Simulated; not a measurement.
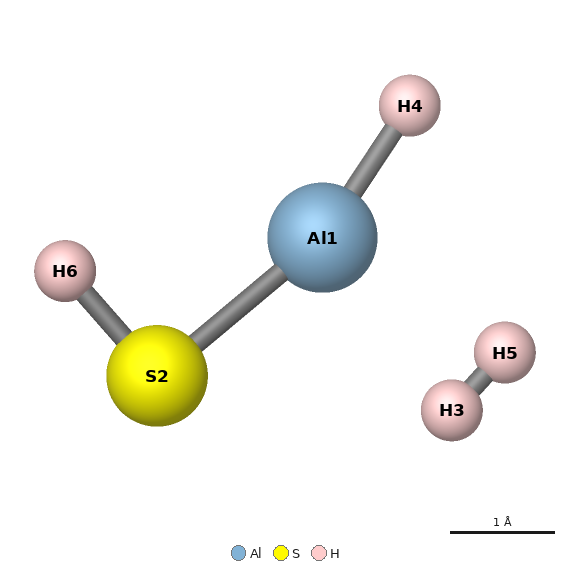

The species has charge +1 and is a spin singlet. The geometry was computed by an optimisation with PBE0-D4/def2-TZVP. No frequency run is at hand to confirm it as a minimum.

What are the angles S2–Al1–H4, Al1–S2–H6?

| angle | degrees |
| --- | --- |
| S2–Al1–H4 | 163.5 |
| Al1–S2–H6 | 91.2 |

Timing: the PBE0-D4/def2-TZVP run behind this (6 atoms in its input) took 6.5 s on 2 threads of Arm Neoverse V1. The host was shared, and the program was a development build.
